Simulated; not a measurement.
A series of calculations on C$_{3}$H$_{8}$AlN

## 1. Relaxation

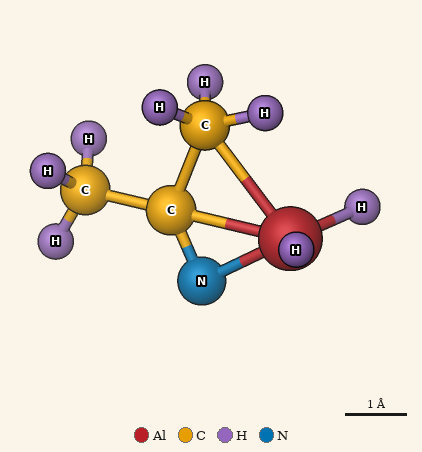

This is the input geometry for a relaxation of C3H8AlN (started from a transition state, displaced along its imaginary mode). Style: ball-and-stick. Shown at a tilt.

All numbers below come from RKS PBE0-D4/def2-TZVP.

The input:
```yaml
crystal:
  periodic: [false, false, false]
  atoms:
    - {symbol: Al, position_ang: [-1.024348, -1.455577, 0.899044]}
    - {symbol: C, position_ang: [-0.210768, 0.722674, 0.701090]}
    - {symbol: H, position_ang: [-2.585403, -1.177072, 0.770082]}
    - {symbol: H, position_ang: [-0.289059, -1.880605, 2.244093]}
    - {symbol: N, position_ang: [-0.071905, -1.567289, -0.638144]}
    - {symbol: C, position_ang: [0.192338, -0.337182, -0.458538]}
    - {symbol: C, position_ang: [1.053290, 0.467893, -1.437664]}
    - {symbol: H, position_ang: [-0.881692, 0.563473, 1.608353]}
    - {symbol: H, position_ang: [-0.699410, 1.548721, 0.175719]}
    - {symbol: H, position_ang: [0.735059, 1.051089, 1.139617]}
    - {symbol: H, position_ang: [1.882730, 0.924361, -0.892734]}
    - {symbol: H, position_ang: [0.450288, 1.278557, -1.853281]}
    - {symbol: H, position_ang: [1.448980, -0.139043, -2.257638]}
basis:
  gaussian: {orbitals: def2-TZVP}
hamiltonian: {xc: pbe0, dispersion: d4}
relax: {f_tol: 0.005, max_steps: 200}
```

Run as
```bash
dft run in.yaml --threads 8 --pin off --events-out ev --progress --plain --max-ram 19148MiB
```

Q: What does the optimiser find from here?

A: The largest moves after the best rigid fit, 1.46 Å, are those of H3 and H4. By element the largest moves are H 1.46 Å, N 1.25 Å, C 0.85 Å, Al 0.84 Å. Among the contacts that change: Al1–C2 2.334 → 4.006 Å, Al1–H8 2.145 → 3.808 Å, Al1–C6 2.139 → 2.990 Å, C2–C6 1.622 → 1.506 Å. Bonds break, among them: Al1–C2 (2.33 → 4.01 Å). Among the angles between lasting bonds that change: Al1–N5–C6 86.0° → 180.0°, C6–C2–H8 128.6° → 110.7°, C2–C6–N5 133.0° → 122.5°. Over 18 geometry steps the energy falls by 112.1 kJ/mol. Largest force component: 1.6 eV/Å at the start, 0.005 eV/Å at the end.

Step by step:

| step | E − E(0), kJ/mol | largest force component, eV/Å |
| --- | --- | --- |
| 0 | 0.00 | 1.5773 |
| 1 | -23.76 | 0.9699 |
| 2 | -55.98 | 0.6858 |
| 3 | -64.26 | 0.5541 |
| 4 | -75.24 | 0.6369 |
| 5 | -85.05 | 0.6639 |
| 6 | -95.67 | 0.5845 |
| 7 | -103.32 | 0.1671 |
| 8 | -106.79 | 0.3569 |
| 9 | -109.12 | 0.3282 |
| 10 | -111.86 | 0.2495 |
| 11 | -112.10 | 0.0912 |
| 12 | -112.13 | 0.0082 |
| 13 | -112.14 | 0.0102 |
| 14 | -112.14 | 0.0085 |
| 15 | -112.14 | 0.0006 |
| 16 | -112.14 | 0.0041 |
| 17 | -112.14 | 0.0044 |
| 18 | -112.14 | 0.0050 |

The structure at the end:

```xyz
13

Al   -1.2069   -2.2677    0.7937
C     0.0356    1.5397    0.6892
H    -2.6800   -2.5409    0.2839
H    -0.3990   -3.2443    1.7414
N    -0.4262   -0.8005    0.2800
C     0.1353    0.2539   -0.0888
C     0.9623    0.3343   -1.3451
H    -0.5773    1.4046    1.5783
H    -0.3966    2.3278    0.0648
H     1.0326    1.8828    0.9824
H     1.9805    0.6582   -1.1087
H     0.5444    1.0832   -2.0251
H     0.9954   -0.6311   -1.8460
```

After the run, drawn alike:

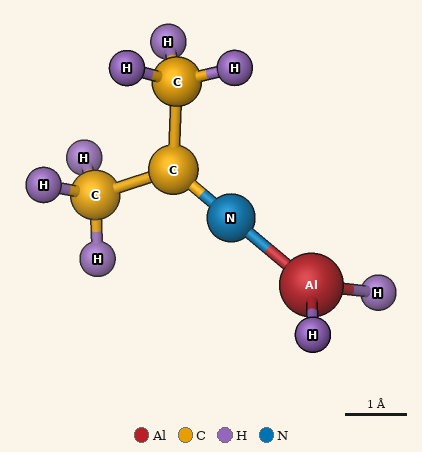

## 2. Relaxation

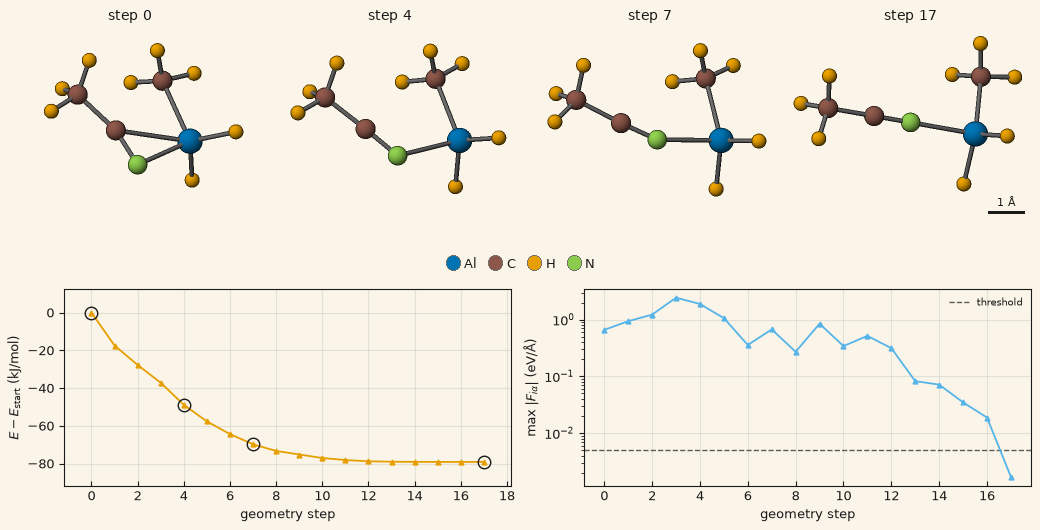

Frames of a relaxation of C$_{3}$H$_{8}$AlN (started from a transition state, displaced along its imaginary mode), marked on the history of the run. The picture is a ball-and-stick view, seen at a tilt.

All numbers below come from RKS PBE0-D4/def2-TZVP.

Input
```yaml
crystal:
  periodic: [false, false, false]
  atoms:
    - {symbol: Al, position_ang: [-0.959640, -1.101096, 0.969056]}
    - {symbol: C, position_ang: [-0.389164, 0.783342, 1.005411]}
    - {symbol: H, position_ang: [-2.537819, -1.228040, 0.699282]}
    - {symbol: H, position_ang: [-0.267641, -1.926777, 2.160668]}
    - {symbol: N, position_ang: [-0.060306, -1.769302, -0.747341]}
    - {symbol: C, position_ang: [0.365272, -0.696219, -0.907076]}
    - {symbol: C, position_ang: [1.078934, 0.433182, -1.500688]}
    - {symbol: H, position_ang: [-0.950640, 0.973866, 1.928471]}
    - {symbol: H, position_ang: [-0.748497, 1.480557, 0.228422]}
    - {symbol: H, position_ang: [0.676310, 1.000888, 1.194519]}
    - {symbol: H, position_ang: [1.836856, 0.857310, -0.839547]}
    - {symbol: H, position_ang: [0.405877, 1.229609, -1.823351]}
    - {symbol: H, position_ang: [1.550558, -0.037320, -2.367826]}
basis:
  gaussian: {orbitals: def2-TZVP}
hamiltonian: {xc: pbe0, dispersion: d4}
relax: {f_tol: 0.005, max_steps: 200}
```

Command:
```bash
dft run in.yaml --threads 8 --pin off --events-out ev --progress --plain --max-ram 19148MiB
```

> Describe the path.

Over 17 geometry steps the energy falls by 79.1 kJ/mol. The largest force component goes from 0.66 to 0.0017 eV/Å. H11 moves most after the best rigid fit: 1.55 Å. Largest moves by element: H 1.55 Å, N 1.35 Å, C 1.29 Å, Al 0.34 Å. Among the contacts that change: Al1–C6 2.332 → 3.178 Å, N5–C6 1.165 → 1.143 Å, C6–C7 1.462 → 1.442 Å, Al1–N5 2.050 → 2.035 Å. Bond angles that change, for instance: Al1–N5–C6 88.6° → 179.8°, N5–C6–C7 161.0° → 179.8°, Al1–C2–H8 91.9° → 110.5°. From step 0 to 4: H8 moves most (0.49 Å), energy −48.9 kJ/mol. From step 4 to 7: N5 moves most (0.53 Å), energy −20.9 kJ/mol. From step 7 to 17: H atoms move most (0.77 Å), energy −9.35 kJ/mol.

```
step  E − E(0), kJ/mol  largest force component, eV/Å
   0              0.00                         0.6616
   1            -17.44                         0.9382
   2            -27.74                         1.2256
   3            -37.16                         2.4362
   4            -48.87                         1.8899
   5            -57.64                         1.0632
   6            -64.36                         0.3579
   7            -69.78                         0.6737
   8            -73.30                         0.2718
   9            -75.19                         0.8475
  10            -77.05                         0.3421
  11            -78.13                         0.5178
  12            -78.79                         0.3144
  13            -79.02                         0.0824
  14            -79.10                         0.0716
  15            -79.12                         0.0348
  16            -79.13                         0.0188
  17            -79.14                         0.0017
```

## 3. Reaction

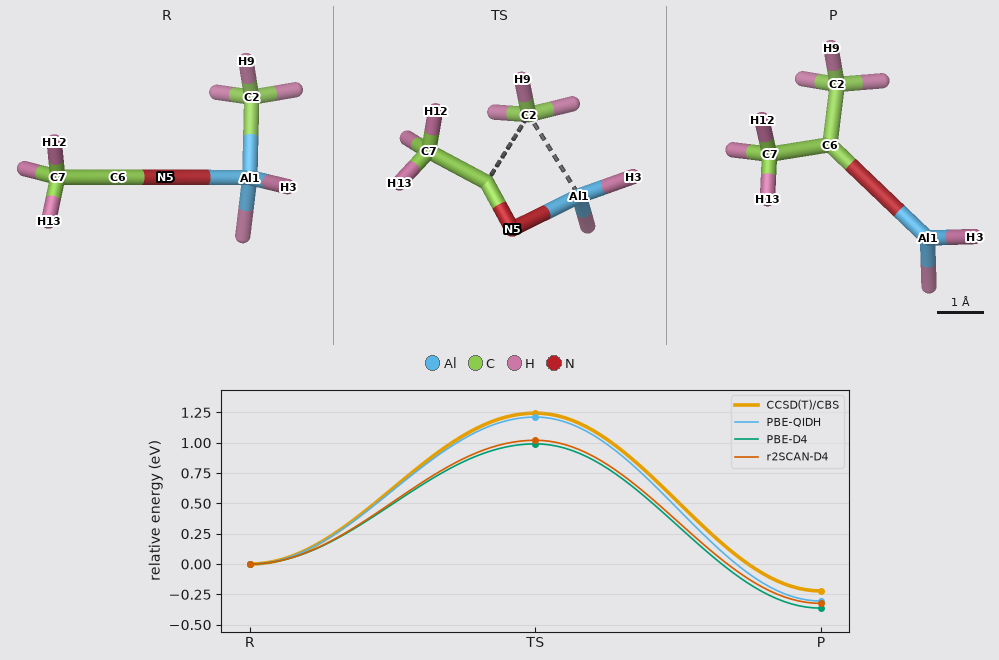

A reaction step of C₃H₈AlN, with its energy diagram. A stick model, seen at a tilt. Dashed sticks mark bonds that form or break.

Stationary points at PBE0-D4/def2-TZVP, single-point energies with CCSD(T)/CBS, PBE-QIDH, PBE-D4, r2SCAN-D4 (def2-TZVPP where no basis is named). The energies are electronic, without zero-point or thermal terms, and both ends are the relaxed geometries reached downhill from the saddle, with any fragments still in contact. CCSD(T)/CBS stands for a frozen-core estimate: MP2 correlation extrapolated from def2-TZVPP and def2-QZVPP, CCSD(T) minus MP2 from the smaller set.

Describe the step and its energetics.

Answer. From R over the saddle to P, a bond forms: C–C (4.04 → 2.08 → 1.51 Å). A bond breaks: Al–C (1.97 → 2.15 → 4.01 Å). Bonds that stay but change much: Al–N (2.03 → 1.91 → 1.74 Å). The saddle has one imaginary mode, 376i cm⁻¹. The end R keeps a soft imaginary mode of 21i cm⁻¹, so it isn't quite a minimum. With CCSD(T)/CBS the barrier is 1.24 eV from R and 1.47 eV from P, and P lies 0.22 eV below R.

```tsv
level	barrier from R (eV)	barrier from P (eV)	P less R (eV)
CCSD(T)/CBS	1.24	1.47	−0.22
PBE-QIDH	1.21	1.52	−0.30
PBE-D4	0.99	1.35	−0.36
r2SCAN-D4	1.02	1.34	−0.32
```

Against CCSD(T)/CBS, PBE-QIDH comes closest on the barrier from R (−0.03 eV) and PBE-D4 misses most (−0.25 eV).

Time and hardware: 14 of the runs behind this (inputs of 13 atoms) needed 1.1 s to 1.7 min of wall time each (median 2.9 s), on 8 threads of Intel Xeon Platinum 8488C. For example: PBE-D4/def2-TZVPP (3 runs), 1.1 to 1.2 s each; r2SCAN-D4/def2-TZVPP (3 runs), 1.6 to 1.9 s each; PBE0-D4/def2-TZVP (2 runs), 27 to 29 s each; PBE0-D4/def2-TZVP vibrational analysis (3 runs), 90 s to 1.7 min each. Each time covers all that its run computed. The hosts were shared with other jobs. The program was a development build.
